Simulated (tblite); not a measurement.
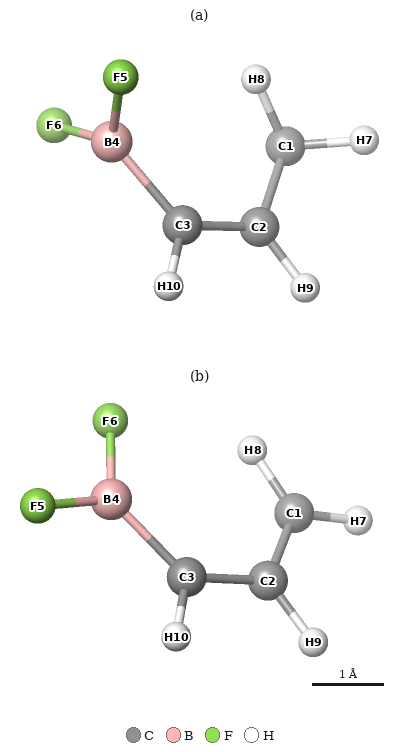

The structure of C₃H₄BF₂ (multiplicity 2) before (top) and after (bottom) a relaxation, at one scale.

The picture is a ball-and-stick view, seen at a tilt.

Level of theory: GFN2-xTB geometry optimisation, gas phase (tblite 0.8.0). 

Q: Describe what moved and what it gained.

A: F5 moves most after the best rigid fit: 1.52 Å. Largest moves by element: F 1.52 Å, H 0.64 Å, C 0.19 Å, B 0.12 Å. Among the contacts that change: C1–C2 1.490 → 1.362 Å, B4–F5 1.455 → 1.328 Å, B4–F6 1.428 → 1.328 Å, C2–C3 1.342 → 1.399 Å. Among the angles between lasting bonds that change: C2–C1–H7 105.1° → 121.1°, C2–C1–H8 108.5° → 121.4°, F5–B4–F6 125.1° → 113.2°. Among other motions, groups turn about C3–B4 by about 75°. Over 74 geometry steps the energy falls by 43.7 kcal/mol. The run took 0.21 s on 1 thread of Arm Neoverse V2 (shared host).
